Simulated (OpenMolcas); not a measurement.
**X3LYP/MINI (Cholesky decomposition, C-PCM acetonitrile) run of C16H11NS (SMILES c1ccc2c(c1)sc1ccc(-n3cccc3)cc12)**

Aim: the vertical ionisation energy of C16H11NS at X3LYP/MINI (Cholesky decomposition, C-PCM acetonitrile), from 2 runs. 

Program for the calculation: OpenMolcas 26.06.

1 further run of the same task is left out (set aside as unsound or not needed).

## 1. Starting point

C16H11NS: 29 atoms, total charge 0, spin state singlet. As SMILES, `c1ccc2c(c1)sc1ccc(-n3cccc3)cc12`. The shape is that of a GFN2-xTB optimisation. This is one conformer, not always the lowest.

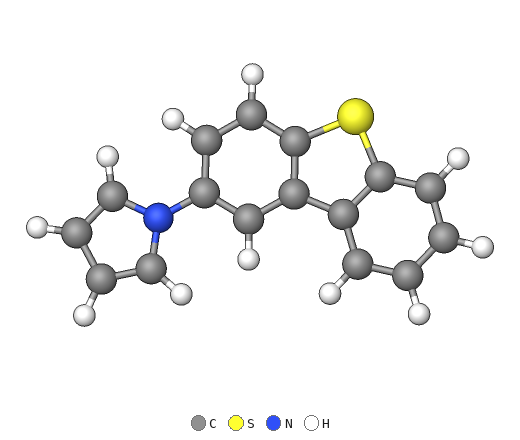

Viewed from a chosen angle; carbon grey, sulfur yellow, nitrogen blue, hydrogen white.

## 2. The charge distribution at X3LYP/MINI (Cholesky decomposition, C-PCM acetonitrile)

Input file test.input:

```
>>> EXPORT MOLCAS_PRINT=2
&gateway
baslib = $CurrDir
coord
29
angstrom
C       -4.893480       0.759600       0.000000
C       -3.925230       1.759290       0.000000
C       -2.582830       1.441090       0.000000
C       -2.191880       0.105180       0.000000
C       -3.183160      -0.891050       0.000000
C       -4.531320      -0.573390       0.000000
S       -2.515590      -2.509050       0.000000
C       -0.892340      -1.860930       0.000000
C        0.284430      -2.589610       0.000000
C        1.488230      -1.918160       0.000000
C        1.547170      -0.516100       0.000000
N        2.781060       0.142130       0.000000
C        2.973920       1.499240       0.000000
C        4.310950       1.761930       0.000000
C        4.977130       0.517490       0.000000
C        4.017390      -0.449810       0.000000
C        0.356560       0.203250       0.000000
C       -0.865220      -0.457240       0.000000
H       -5.939200       1.027690       0.000000
H       -4.230370       2.794940       0.000000
H       -1.835720       2.220330       0.000000
H       -5.275290      -1.354770       0.000000
H        0.259460      -3.668010       0.000000
H        2.394230      -2.499990       0.000000
H        2.162270       2.196490       0.000000
H        4.767280       2.731980       0.000000
H        6.037360       0.359060       0.000000
H        4.148460      -1.511720       0.000000
H        0.355720       1.280110       0.000000
basis = MINI
group = NoSym
rf-input
PCM-Model
Solvent=acetonitrile
Conductor
End of RF-Input
&seward
low
&scf
ksdft = HYB_GGA_XC_X3LYP
prorbitals = 1 1
&localisation
boys
```

The basis set MINI is read from a file made from the Basis Set Exchange's data (not shown).

Run with:

```bash
$ export MOLCAS_MEM=2480
$ pymolcas test.input > test.log
```

Output:

```text
--- Start Module: gateway ---

                                              &GATEWAY

                       available to each process: 2.5 GB of memory, 1 thread

 Basis Set     1 Label: C.MINI
 Basis set is read from library:.
 basistype.tbl is not found

 Basis Set     2 Label: S.MINI
 Basis set is read from library:.
 basistype.tbl is not found

 Basis Set     3 Label: C.MINI
 Basis set is read from library:.
 basistype.tbl is not found

 Basis Set     4 Label: N.MINI
 Basis set is read from library:.
 basistype.tbl is not found

 Basis Set     5 Label: C.MINI
 Basis set is read from library:.
 basistype.tbl is not found

 Basis Set     6 Label: H.MINI
 Basis set is read from library:.
 basistype.tbl is not found

++    Symmetry information:
      ---------------------

                    Character Table for C1

                             E
                    a        1  x, y, xy, Rz, z, xz, Ry, yz, Rx, I
--

++    Basis set information:
      ----------------------

      Basis set label: C.MINI.........

      Electronic valence basis set:
      ------------------
      Associated Effective Charge   6.000000 au
      Associated Actual Charge      6.000000 au
      Nuclear Model: Point charge

      Shell  nPrim  nBasis  Cartesian Spherical Contaminant
         s       6       2        X
         p       3       1        X

      Basis set label: S.MINI.........

      Electronic valence basis set:
      ------------------
      Associated Effective Charge  16.000000 au
      Associated Actual Charge     16.000000 au
      Nuclear Model: Point charge

      Shell  nPrim  nBasis  Cartesian Spherical Contaminant
         s       9       3        X
         p       6       2        X

      Basis set label: C.MINI.........

      Electronic valence basis set:
      ------------------
      Associated Effective Charge   6.000000 au
      Associated Actual Charge      6.000000 au
      Nuclear Model: Point charge

      Shell  nPrim  nBasis  Cartesian Spherical Contaminant
         s       6       2        X
         p       3       1        X

      Basis set label: N.MINI.........

      Electronic valence basis set:
      ------------------
      Associated Effective Charge   7.000000 au
      Associated Actual Charge      7.000000 au
      Nuclear Model: Point charge

      Shell  nPrim  nBasis  Cartesian Spherical Contaminant
         s       6       2        X
         p       3       1        X

      Basis set label: C.MINI.........

      Electronic valence basis set:
      ------------------
      Associated Effective Charge   6.000000 au
      Associated Actual Charge      6.000000 au
      Nuclear Model: Point charge

      Shell  nPrim  nBasis  Cartesian Spherical Contaminant
         s       6       2        X
         p       3       1        X

      Basis set label: H.MINI.........

      Electronic valence basis set:
      ------------------
      Associated Effective Charge   1.000000 au
      Associated Actual Charge      1.000000 au
      Nuclear Model: Point charge

      Shell  nPrim  nBasis  Cartesian Spherical Contaminant
         s       3       1        X
--

++    Molecular structure info:
      -------------------------

                    ************************************************
                    **** Cartesian Coordinates / bohr, angstrom ****
                    ************************************************

     Center  Label                x              y              z                     x              y              z
        1      C1              -9.247337       1.435436       0.000000             -4.893480       0.759600       0.000000
        2      C2              -7.417610       3.324576       0.000000             -3.925230       1.759290       0.000000
        3      C3              -4.880841       2.723265       0.000000             -2.582830       1.441090       0.000000
[... 25 lines of this table left out ...]
       29      H29              0.672213       2.419057       0.000000              0.355720       1.280110       0.000000

                    *************************************************
                    **** InterNuclear Distances / bohr, angstrom ****
                    *************************************************

     Atom centers         bohr        angstrom
   28 H28      16 C16     2.021947        1.069968
   25 H25      13 C13     2.022036        1.070016
   27 H27      15 C15     2.025790        1.072002
[... 5 lines of this table left out ...]
   19 H19       1 C1      2.040019        1.079532
   21 H21       3 C3
   20 H20       2 C2      2.040275        1.079667
   14 C14      13 C13     2.574925        1.362591
   16 C16      15 C15     2.575004        1.362634
[... 101 lines of this table left out ...]
   22 H22       7 S7      5.652874        2.991372
--

            Nuclear Potential Energy           1272.09305414 au

--- Stop Module: gateway /rc=_RC_ALL_IS_WELL_ ---

--- Start Module: seward ---

                                              &SEWARD

                       available to each process: 2.5 GB of memory, 1 thread

               SEWARD will generate:
                  Multipole Moment integrals up to order  2
                  Kinetic Energy integrals
                  Nuclear Attraction integrals (point charge)
[... 41 lines left out ...]
      Nuclear repulsion energy = 1272.09305414
[... 72 lines left out ...]
++ Convergence information
                                   [...]      iterations: Energy and convergence statistics
[... 23 lines left out ...]
       Convergence after  16 Iterations
[... 3 lines left out ...]
 *                                             SCF/KS-DFT Program, Final results                                             *
 *                                                       Final Results                                                       *
[... 107 lines left out ...]
      Dipole Moment (debye):
[... 25 lines left out ...]
 Convergence threshold:   1.0000E-06 (functional)
 Convergence threshold:   1.0000E-02 (gradient)
[... 9 lines left out ...]
      Title: Final localised MO's
[... 26 lines left out ...]
  Index Energy  Occupation Coefficients ...

    1    0.0000    2.0000         31 S7     1s     (-1.023),

    2    0.0000    2.0000         60 N12    1s     ( 0.998),
[... 68 lines of this table left out ...]
   34    0.0000    2.0000         56 C11    1s     ( 0.263),    57 C11    2px    ( 0.365),    61 N12    1s     ( 0.400),    62 N12    2px    (-0.478),
                                  63 N12    2py    (-0.257),

   35    0.0000    2.0000         17 C4     1s     (-0.294),    18 C4     2px    ( 0.331),    19 C4     2py    ( 0.373),    22 C5     1s     (-0.333),
                                  23 C5     2px    (-0.381),    24 C5     2py    (-0.322),

[... 7 lines of this table left out ...]
   39    0.0000    2.0000         71 C14    1s     (-0.312),    72 C14    2px    (-0.278),    73 C14    2py    ( 0.400),    76 C15    1s     (-0.312),
                                  78 C15    2py    (-0.453),

   40    0.0000    2.0000         27 C6     1s     ( 0.415),    28 C6     2px    (-0.386),    29 C6     2py    (-0.401),    98 H22    1s     ( 0.421),

   41    0.0000    2.0000         41 C8     1s     ( 0.256),    43 C8     2py    ( 0.324),    44 C8     2pz    ( 0.373),    91 C18    1s     ( 0.236),
[... 7 lines of this table left out ...]
   44    0.0000    2.0000         17 C4     1s     ( 0.318),    18 C4     2px    ( 0.461),    91 C18    1s     ( 0.322),    92 C18    2px    (-0.434),
                                  93 C18    2py    ( 0.234),

   45    0.0000    2.0000         66 C13    1s     ( 0.413),    67 C13    2px    (-0.437),    68 C13    2py    ( 0.333),   101 H25    1s     ( 0.423),

   46    0.0000    2.0000         86 C17    1s     ( 0.407),    88 C17    2py    ( 0.557),   105 H29    1s     ( 0.430),
[... 18 lines of this table left out ...]
   54    0.0000    2.0000         61 N12    1s     ( 0.406),    62 N12    2px    ( 0.459),    63 N12    2py    (-0.297),    81 C16    1s     ( 0.237),
                                  82 C16    2px    (-0.361),

   55    0.0000    2.0000          2 C1     1s     ( 0.243),     3 C1     2px    ( 0.234),     4 C1     2py    ( 0.218),     5 C1     2pz    (-0.354),
                                   7 C2     1s     ( 0.243),     8 C2     2px    (-0.205),     9 C2     2py    (-0.242),    10 C2     2pz    (-0.402),

[... 27 lines of this table left out ...]
                                  30 C6     2pz    ( 0.285),    49 C9     2pz    ( 0.328),    54 C10    2pz    (-0.488),    89 C17    2pz    ( 0.425),
                                  94 C18    2pz    (-0.401),

   67   -0.1054    0.0000         44 C8     2pz    (-0.555),    49 C9     2pz    ( 0.377),    59 C11    2pz    (-0.600),    69 C13    2pz    ( 0.339),
                                  84 C16    2pz    ( 0.340),    89 C17    2pz    ( 0.501),

[... 23 lines of this table left out ...]
   76    0.1281    0.0000         56 C11    1s     ( 0.488),    57 C11    2px    ( 0.531),    61 N12    1s     (-0.973),   100 H24    1s     (-0.577),
                                 105 H29    1s     (-0.584),

   77    0.1555    0.0000          9 C2     2py    (-0.429),    12 C3     1s     (-0.380),    14 C3     2py    (-0.392),    56 C11    1s     ( 0.432),
                                  86 C17    1s     (-0.426),    95 H19    1s     ( 0.522),    96 H20    1s     ( 0.698),    97 H21    1s     ( 0.631),
                                 101 H25    1s     ( 0.414),

   78    0.1651    0.0000         52 C10    2px    ( 0.359),    56 C11    1s     (-0.370),    66 C13    1s     ( 0.438),    71 C14    1s     ( 0.348),
                                  83 C16    2py    (-0.502),    99 H23    1s     (-0.390),   100 H24    1s     (-0.530),   103 H27    1s     (-0.475),
                                 104 H28    1s     (-0.677),

   79    0.1658    0.0000         17 C4     1s     (-0.423),    27 C6     1s     (-0.296),    51 C10    1s     ( 0.322),    68 C13    2py    ( 0.483),
                                  73 C14    2py    ( 0.328),    81 C16    1s     ( 0.444),    88 C17    2py    ( 0.430),    95 H19    1s     ( 0.358),
                                  96 H20    1s     ( 0.453),    99 H23    1s     ( 0.365),   101 H25    1s     (-0.580),   102 H26    1s     (-0.390),
                                 105 H29    1s     (-0.492),

   80    0.1996    0.0000          3 C1     2px    ( 0.455),    13 C3     2px    ( 0.422),    18 C4     2px    ( 0.467),    22 C5     1s     ( 0.434),
                                  27 C6     1s     (-0.553),    41 C8     1s     ( 0.472),    91 C18    1s     (-0.484),    95 H19    1s     ( 0.547),
                                  97 H21    1s     (-0.618),    98 H22    1s     ( 0.830),
[... 19 lines of this table left out ...]
                                  27 C6     1s     ( 0.723),    41 C8     1s     ( 0.484),    91 C18    1s     (-0.813),    95 H19    1s     ( 0.556),
                                  98 H22    1s     (-0.655),

   86    0.2727    0.0000          2 C1     1s     ( 1.216),     7 C2     1s     (-0.615),    17 C4     1s     ( 0.917),    27 C6     1s     (-0.780),

   87    0.2804    0.0000          2 C1     1s     (-0.541),     7 C2     1s     ( 0.717),    51 C10    1s     ( 0.649),    56 C11    1s     (-0.640),
[... 53 lines of this table left out ...]
                                  72 C14    2px    ( 0.561),    73 C14    2py    (-0.524),    78 C15    2py    (-0.691),    82 C16    2px    (-0.378),
                                  86 C17    1s     (-0.527),

   99    0.4969    0.0000          4 C1     2py    (-0.405),     8 C2     2px    (-0.543),    12 C3     1s     ( 0.448),    17 C4     1s     ( 0.402),
                                  19 C4     2py    (-0.401),    22 C5     1s     (-0.384),    28 C6     2px    ( 0.376),    41 C8     1s     ( 0.350),
                                  43 C8     2py    ( 0.360),    53 C10    2py    ( 0.351),    58 C11    2py    ( 0.413),    63 N12    2py    (-0.491),
[... 22 lines of this table left out ...]
                                  43 C8     2py    ( 0.577),    47 C9     2px    (-0.415),    52 C10    2px    (-0.404),    87 C17    2px    ( 0.520),
                                  93 C18    2py    ( 0.735),

  104    0.6312    0.0000         66 C13    1s     (-0.597),    67 C13    2px    (-0.701),    71 C14    1s     ( 0.849),    73 C14    2py    (-0.931),
                                  76 C15    1s     (-0.845),    77 C15    2px    ( 1.052),    81 C16    1s     ( 0.592),    83 C16    2py    ( 0.733),

  105    0.6410    0.0000          3 C1     2px    ( 0.506),     9 C2     2py    ( 0.540),    12 C3     1s     ( 0.521),    14 C3     2py    (-0.609),
                                  18 C4     2px    ( 0.609),    19 C4     2py    (-0.646),    23 C5     2px    (-0.440),    27 C6     1s     (-0.432),
                                  28 C6     2px    (-0.462),    42 C8     2px    (-0.439),    86 C17    1s     (-0.445),    88 C17    2py    ( 0.573),
                                  92 C18    2px    ( 0.842),

--

--- Stop Module: localisation /rc=_RC_ALL_IS_WELL_ ---

.##################.
.# Happy landing! #.
.##################.

    Timing: Wall=119.31 User=116.17 System=2.97
```

Run time: 2 min. Hardware: 1 thread of Intel Xeon Platinum 8488C (Sapphire Rapids), shared host; peak memory 0.092 GiB.

(Continued in part 2 of 2.)
